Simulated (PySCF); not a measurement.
**C4H8F2O2Si (SMILES O=C(O[SiH3])C(CF)CF): density, localisation and related maps**

Input

```
{"job": {"kind": "nmr", "xc": "PBE0", "basis": "pcSseg-1"}, "charge": 0, "multiplicity": 1}
O      1.033606    -0.850739     1.137645
C      0.549979    -0.320948     0.168247
O      1.266525     0.441321    -0.656704
Si     2.930526     0.673751    -0.269064
C     -0.896055    -0.458028    -0.246034
C     -1.683874    -1.207235     0.814123
F     -2.963961    -1.409711     0.357815
C     -1.514156     0.889182    -0.570067
F     -1.432822     1.701740     0.535598
H      3.642183    -0.630449    -0.296367
H      3.398696     1.551588    -1.372424
H      3.055884     1.355239     1.044287
H     -0.902620    -1.050885    -1.179213
H     -1.723026    -0.616930     1.743136
H     -1.217625    -2.178872     1.034328
H     -2.574747     0.753281    -0.833656
H     -0.979934     1.370014    -1.403591
```

Command:

```sh
OMP_NUM_THREADS=1 python probes_run.py task.json out
```

Geometry: PBE0-D3(BJ)/def2-SVP.

Method: PBE0/pcSseg-1, SCF density, gas phase, non-relativistic in PySCF.

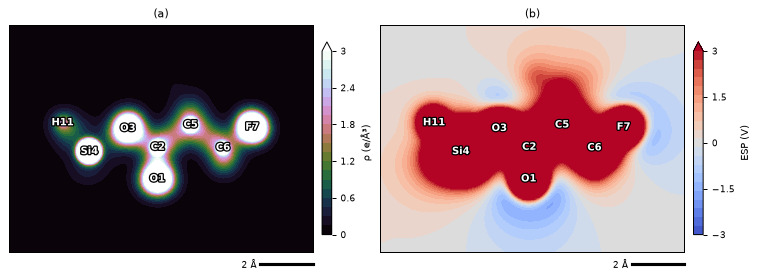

Figure 1. (a) electron density; (b) molecular electrostatic potential on the plane of atoms O1, C2 and C5.

**Interpret the plot.**

- The section cuts through O, C, Si, F and H sites.
- C–O (1.21 Å): ρ is about 3.3 e/Å³ halfway.
- C–F (1.37 Å): the density is about 2.1 e/Å³ at the midpoint, with its minimum of 1.7 e/Å³ about 0.5 Å from C.
- C–C (1.51 Å): ρ at the midpoint is about 1.7 e/Å³.
- Si–O (1.72 Å): ρ is about 0.95 e/Å³ halfway.
- C–O (1.33 Å): the density is about 2.5 e/Å³ at the midpoint.
- In this plane, outside the dense part of the molecule, the potential is most negative (−1.6 V) near O1.

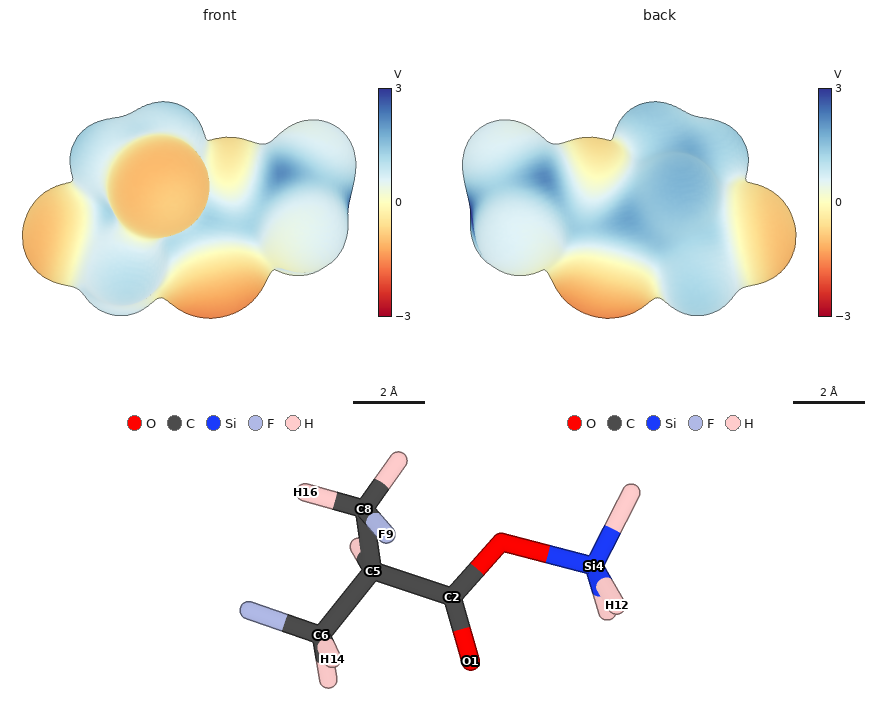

Figure 2. The electrostatic potential painted on the density surface at 0.004 e/bohr³, seen from the front and from behind; the colour scale runs from red (negative) to blue (positive). The bare structure is drawn below in the same view.

**Describe the electrostatic potential map.**

The most negative region (about −1.5 V, or −35 kcal/mol for a unit charge) lies over O1, the most positive (about +2.7 V, or +62 kcal/mol for a unit charge) over Si4. O1 is a likely acceptor of a hydrogen bond.

Timing: a run of the PBE0/pcSseg-1 NMR shielding calculation behind this (17 atoms in its input) took 45 s of wall time on one thread of Arm Neoverse V1, with a peak memory of 1 GiB. The host was shared, so the time is rough.
